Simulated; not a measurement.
## Run report: Si₂NH₆OF, molecular dynamics (part 1 of 2)

The run: molecular dynamics of Si₂NH₆OF. Method and program: RKS PBE0/STO-3G.

One setting was made poor on purpose. It belongs to a series of runs on one base structure; here: dynamics from the start.

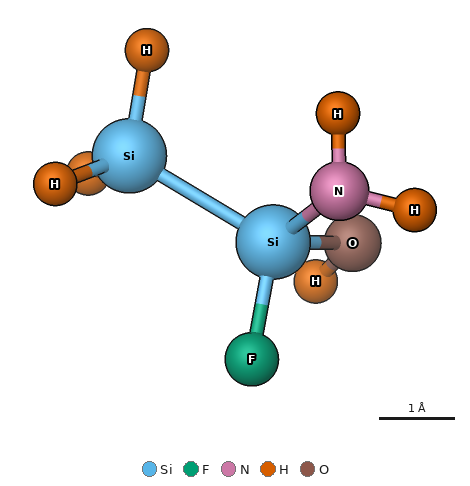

Figure 1. The input geometry (ball-and-stick view, seen at a tilt). Bond lengths as drawn: F–Si 1.64 Å, H–N 1.04 Å, H–O 1.02 Å, H–Si 1.44 Å, N–Si 1.76 Å, O–Si 1.71 Å and Si–Si 2.27 Å.

Summary:

```csv
quantity,value
outcome,finished
mean temperature over the second half,5965440434 K
trajectory,"40 steps, 120 fs"
ensemble,nve
temperature in the input,50.0 K
time step,3.0 fs
potential energy (last step),−21788.0105 eV
mean-field energy (last step),−21788.0105 eV
largest force (length of the vector) (last step),5.370 eV/Å
hardware,"1 thread of Arm Neoverse V2, 24 GiB of memory available, shared host"
wall time,10 min
peak memory,0.12 GiB
```

Remarks:

A deliberately poor setting: time step. So short a trajectory is not equilibrated. The integration failed: the conserved energy drifts or the temperature runs away, so the later frames and the averages aren't results; the time step is too long for this system.

Input:
```yaml
crystal:
  periodic: [false, false, false]
  atoms:
    - { symbol: Si, position_ang: [0.071718, -0.00101, 0.050617] }
    - { symbol: F, position_ang: [-0.051754, -0.163657, 1.676821] }
    - { symbol: "N", position_ang: [1.776788, 0.163191, -0.331878] }
    - { symbol: H, position_ang: [2.275302, -0.75257, -0.321102] }
    - { symbol: H, position_ang: [1.938644, 0.551967, -1.284763] }
    - { symbol: Si, position_ang: [-1.045261, 1.829178, -0.694664] }
    - { symbol: H, position_ang: [-2.462653, 1.569575, -0.784757] }
    - { symbol: H, position_ang: [-0.856963, 2.958457, 0.184379] }
    - { symbol: H, position_ang: [-0.582604, 2.203213, -2.010058] }
    - { symbol: O, position_ang: [-0.438635, -1.499558, -0.601493] }
    - { symbol: H, position_ang: [-1.385083, -1.626186, -0.255102] }
basis:
  gaussian: { orbitals: STO-3G }
hamiltonian:
  xc: pbe0
md:
  timestep: 3.0
  n_steps: 40
  ensemble: nve
  temperature: 50.0
  initial_velocities: maxwell_boltzmann
  seed: 800678
```

Launch command:
```bash
dft run input.yaml --threads 1 --pin off --max-ram 2048MiB --backend cpu --events-out ev --progress --plain --runs-dir out
```

Log:
```
Engine: dft, aarch64-unknown-linux-gnu
Functional definition: PBE0
  parameter a = 0.25
  parameter kappa = 0.804
  parameter beta = 0.06672455060314922
  exchange = (1 - a)*pbe_x(kappa = kappa, mu = beta*pi^2/3) + a*exact_x
  correlation = pbe_c(beta = beta)
538 factors; integrals over basis functions are off by at most 1.6e-5 eV
mean field evaluation 1: about -21821.6705 eV, gradient 3.3e1 eV
mean field evaluation 2: about -21821.7788 eV, gradient 3.5e1 eV
mean field evaluation 4: about -21825.5883 eV, gradient 1.4e0 eV
mean field evaluation 8: about -21825.5817 eV, gradient 2.2e-2 eV
mean field -21825.58166740 eV, -802.0753323664 hartree, gradient 4.4e-5 eV, S^2 0.000000; 0 other end points of the search recorded, 0 dependent functions left out
the calculation of the forces begins
reference -21825.58168451 eV, -802.0753329950 hartree; 29, 29 occupied and 10, 10 virtual orbitals, 538 factors
md step     0: t =     0.00 fs  T =    50.0 K  F+E_penalty+E_count = -21825.58166740 eV  E_kin = 0.058167 eV  conserved = -21825.52350040 eV  (21 SCF iters)
these checks for a lower state are left out or cut short: starts, cluster_reference, orbital_swaps, neighbouring_geometries, increment
538 factors; integrals over basis functions are off by at most 1.5e-5 eV
mean field evaluation 16: about -21825.5058 eV, gradient 1.0e-1 eV
mean field -21825.50587408 eV, -802.0725470132 hartree, gradient 2.7e-5 eV, S^2 0.000000; 0 other end points of the search recorded, 0 dependent functions left out
[... from here on the field's lines of each further geometry are left out, up to the last ...]
md step     1: t =     3.00 fs  T =    41.1 K  F+E_penalty+E_count = -21825.50587408 eV  E_kin = 0.047817 eV  conserved = -21825.45805671 eV  (25 SCF iters)
md step     2: t =     6.00 fs  T =    58.4 K  F+E_penalty+E_count = -21825.31474919 eV  E_kin = 0.067926 eV  conserved = -21825.24682308 eV  (25 SCF iters)
md step     3: t =     9.00 fs  T =   208.2 K  F+E_penalty+E_count = -21824.65807466 eV  E_kin = 0.242257 eV  conserved = -21824.41581803 eV  (25 SCF iters)
md step     4: t =    12.00 fs  T =   451.7 K  F+E_penalty+E_count = -21821.81409937 eV  E_kin = 0.525495 eV  conserved = -21821.28860461 eV  (33 SCF iters)
md step     5: t =    15.00 fs  T =  1730.2 K  F+E_penalty+E_count = -21821.30569445 eV  E_kin = 2.012862 eV  conserved = -21819.29283233 eV  (34 SCF iters)
md step     6: t =    18.00 fs  T = 38633.8 K  F+E_penalty+E_count = -21811.11621276 eV  E_kin = 44.944228 eV  conserved = -21766.17198501 eV  (33 SCF iters)
md step     7: t =    21.00 fs  T = 192310.8 K  F+E_penalty+E_count = -21811.65463761 eV  E_kin = 223.722876 eV  conserved = -21587.93176158 eV  (53 SCF iters)
md step     8: t =    24.00 fs  T = 200472.9 K  F+E_penalty+E_count = -21805.57536491 eV  E_kin = 233.218161 eV  conserved = -21572.35720370 eV  (49 SCF iters)
md step     9: t =    27.00 fs  T = 227821.4 K  F+E_penalty+E_count = -21803.46381272 eV  E_kin = 265.033786 eV  conserved = -21538.43002721 eV  (61 SCF iters)
md step    10: t =    30.00 fs  T = 229619.3 K  F+E_penalty+E_count = -21806.17201472 eV  E_kin = 267.125303 eV  conserved = -21539.04671204 eV  (47 SCF iters)
md step    11: t =    33.00 fs  T = 1488995770.3 K  F+E_penalty+E_count = -20985.34654758 eV  E_kin = 1732208.325114 eV  conserved = 1711222.97856597 eV  (208 SCF iters)
md step    12: t =    36.00 fs  T = 5965441828.2 K  F+E_penalty+E_count = -21790.02857788 eV  E_kin = 6939837.039088 eV  conserved = 6918047.01051045 eV  (468 SCF iters)
md step    13: t =    39.00 fs  T = 5965441319.4 K  F+E_penalty+E_count = -21789.42783589 eV  E_kin = 6939836.447235 eV  conserved = 6918047.01939955 eV  (446 SCF iters)
md step    14: t =    42.00 fs  T = 5965440815.1 K  F+E_penalty+E_count = -21788.82538910 eV  E_kin = 6939835.860531 eV  conserved = 6918047.03514239 eV  (436 SCF iters)
md step    15: t =    45.00 fs  T = 5965440449.5 K  F+E_penalty+E_count = -21788.38359733 eV  E_kin = 6939835.435240 eV  conserved = 6918047.05164269 eV  (421 SCF iters)
md step    16: t =    48.00 fs  T = 5965440321.3 K  F+E_penalty+E_count = -21788.26446749 eV  E_kin = 6939835.286107 eV  conserved = 6918047.02163958 eV  (438 SCF iters)
md step    17: t =    51.00 fs  T = 5965440330.4 K  F+E_penalty+E_count = -21788.26971094 eV  E_kin = 6939835.296600 eV  conserved = 6918047.02688896 eV  (390 SCF iters)
md step    18: t =    54.00 fs  T = 5965440418.4 K  F+E_penalty+E_count = -21788.39385391 eV  E_kin = 6939835.399028 eV  conserved = 6918047.00517389 eV  (429 SCF iters)
md step    19: t =    57.00 fs  T = 5965440436.1 K  F+E_penalty+E_count = -21788.40607250 eV  E_kin = 6939835.419588 eV  conserved = 6918047.01351510 eV  (1056 SCF iters)
md step    20: t =    60.00 fs  T = 5965440337.4 K  F+E_penalty+E_count = -21788.29712969 eV  E_kin = 6939835.304751 eV  conserved = 6918047.00762097 eV  (342 SCF iters)
md step    21: t =    63.00 fs  T = 5965440185.7 K  F+E_penalty+E_count = -21788.09409414 eV  E_kin = 6939835.128352 eV  conserved = 6918047.03425781 eV  (397 SCF iters)
md step    22: t =    66.00 fs  T = 5965440226.5 K  F+E_penalty+E_count = -21788.14828955 eV  E_kin = 6939835.175733 eV  conserved = 6918047.02744394 eV  (444 SCF iters)
md step    23: t =    69.00 fs  T = 5965440440.3 K  F+E_penalty+E_count = -21788.41923409 eV  E_kin = 6939835.424493 eV  conserved = 6918047.00525868 eV  (421 SCF iters)
md step    24: t =    72.00 fs  T = 5965440595.9 K  F+E_penalty+E_count = -21788.59633725 eV  E_kin = 6939835.605481 eV  conserved = 6918047.00914341 eV  (471 SCF iters)
md step    25: t =    75.00 fs  T = 5965440617.5 K  F+E_penalty+E_count = -21788.62000155 eV  E_kin = 6939835.630609 eV  conserved = 6918047.01060702 eV  (475 SCF iters)
md step    26: t =    78.00 fs  T = 5965440557.2 K  F+E_penalty+E_count = -21788.53585849 eV  E_kin = 6939835.560508 eV  conserved = 6918047.02464910 eV  (876 SCF iters)
md step    27: t =    81.00 fs  T = 5965440500.6 K  F+E_penalty+E_count = -21788.47812293 eV  E_kin = 6939835.494586 eV  conserved = 6918047.01646303 eV  (430 SCF iters)
md step    28: t =    84.00 fs  T = 5965440487.6 K  F+E_penalty+E_count = -21788.45519130 eV  E_kin = 6939835.479474 eV  conserved = 6918047.02428317 eV  (479 SCF iters)
md step    29: t =    87.00 fs  T = 5965440552.0 K  F+E_penalty+E_count = -21788.54073640 eV  E_kin = 6939835.554426 eV  conserved = 6918047.01368924 eV  (474 SCF iters)
md step    30: t =    90.00 fs  T = 5965440622.5 K  F+E_penalty+E_count = -21788.62058618 eV  E_kin = 6939835.636432 eV  conserved = 6918047.01584535 eV  (602 SCF iters)
md step    31: t =    93.00 fs  T = 5965440620.5 K  F+E_penalty+E_count = -21788.62631189 eV  E_kin = 6939835.634108 eV  conserved = 6918047.00779603 eV  (655 SCF iters)
md step    32: t =    96.00 fs  T = 5965440482.2 K  F+E_penalty+E_count = -21788.46272412 eV  E_kin = 6939835.473287 eV  conserved = 6918047.01056321 eV  (649 SCF iters)
md step    33: t =    99.00 fs  T = 5965440316.4 K  F+E_penalty+E_count = -21788.24524770 eV  E_kin = 6939835.280405 eV  conserved = 6918047.03515737 eV  (724 SCF iters)
md step    34: t =   102.00 fs  T = 5965440344.7 K  F+E_penalty+E_count = -21788.29219111 eV  E_kin = 6939835.313232 eV  conserved = 6918047.02104100 eV  (626 SCF iters)
md step    35: t =   105.00 fs  T = 5965440518.6 K  F+E_penalty+E_count = -21788.50322813 eV  E_kin = 6939835.515622 eV  conserved = 6918047.01239373 eV  (551 SCF iters)
md step    36: t =   108.00 fs  T = 5965440622.8 K  F+E_penalty+E_count = -21788.64055698 eV  E_kin = 6939835.636743 eV  conserved = 6918046.99618615 eV  (564 SCF iters)
md step    37: t =   111.00 fs  T = 5965440520.5 K  F+E_penalty+E_count = -21788.50355945 eV  E_kin = 6939835.517802 eV  conserved = 6918047.01424222 eV  (672 SCF iters)
md step    38: t =   114.00 fs  T = 5965440314.1 K  F+E_penalty+E_count = -21788.25850378 eV  E_kin = 6939835.277631 eV  conserved = 6918047.01912719 eV  (505 SCF iters)
md step    39: t =   117.00 fs  T = 5965440140.8 K  F+E_penalty+E_count = -21788.04903196 eV  E_kin = 6939835.076054 eV  conserved = 6918047.02702161 eV  (451 SCF iters)
the calculation of the forces begins
reference -21788.01048884 eV, -800.6946170211 hartree; 29, 29 occupied and 10, 10 virtual orbitals, 492 factors
492 factors; integrals over basis functions are off by at most 1.3e-5 eV
mean field evaluation 1568: about -21788.0103 eV, gradient 2.4e-2 eV
mean field evaluation 1600: about -21788.0105 eV, gradient 2.3e-5 eV
mean field evaluation 1632: about -21740.0362 eV, gradient 2.7e1 eV
mean field evaluation 1664: about -21788.0104 eV, gradient 3.9e-4 eV
mean field evaluation 1696: about -21788.0099 eV, gradient 9.7e-3 eV
mean field evaluation 1728: about -21788.0105 eV, gradient 2.6e-5 eV
mean field evaluation 1760: about -21788.0054 eV, gradient 3.0e-2 eV
mean field evaluation 1792: about -21788.0104 eV, gradient 8.6e-6 eV
mean field evaluation 1824: about -21788.0105 eV, gradient 1.4e-3 eV
mean field -21788.01045380 eV, -800.6946157333 hartree, gradient 1.4e-10 eV, S^2 0.000000; 8 other end points of the search recorded, 0 dependent functions left out
the calculation of the forces begins
reference -21788.01048884 eV, -800.6946170211 hartree; 29, 29 occupied and 10, 10 virtual orbitals, 492 factors
md step    40: t =   120.00 fs  T = 5965440108.8 K  F+E_penalty+E_count = -21788.01045380 eV  E_kin = 6939835.038889 eV  conserved = 6918047.02843497 eV  (1805 SCF iters)
```
